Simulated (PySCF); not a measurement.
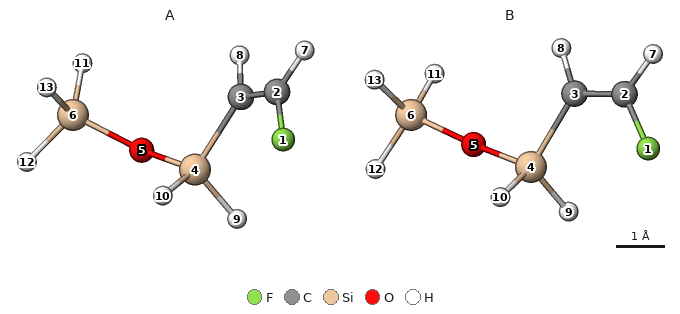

Two geometries of C$_{2}$H$_{7}$FOSi$_{2}$, drawn at one scale. One is the start of a relaxation, the other its converged end. Style: ball-and-stick. Shown at a tilt.

These are results of PySCF 2.14.0, density-fitted response routines, PBE0-D3(BJ)/def2-SVP geometry optimisation, gas phase, not measurements. 

Which of the two is the end point?

Answer. Structure A is the relaxed one. The start comes from GFN2-xTB. Its atoms were then displaced at random by about 0.01 Å. F1 moves most after the best rigid fit: 0.69 Å. By element the largest moves are F 0.69 Å, H 0.63 Å, O 0.37 Å, C 0.24 Å, Si 0.21 Å. Near-neighbour distances that change, for instance: O5–Si6 1.618 → 1.656 Å, Si6–H11 1.458 → 1.492 Å, F1–C2 1.366 → 1.332 Å, C3–H8 1.066 → 1.095 Å. Bond angles that change, for instance: Si4–O5–Si6 166.8° → 145.5°, O5–Si6–H12 105.7° → 109.7°, O5–Si6–H11 105.5° → 109.2°. The energy falls by 19.8 kJ/mol in 14 geometry steps.

Timing: the PBE0-D3(BJ)/def2-SVP geometry optimisation behind this (13 atoms in its input) took 1.7 min of wall time on one thread of Arm Neoverse V1, with a peak memory of 0.52 GiB. The host was shared with other jobs.
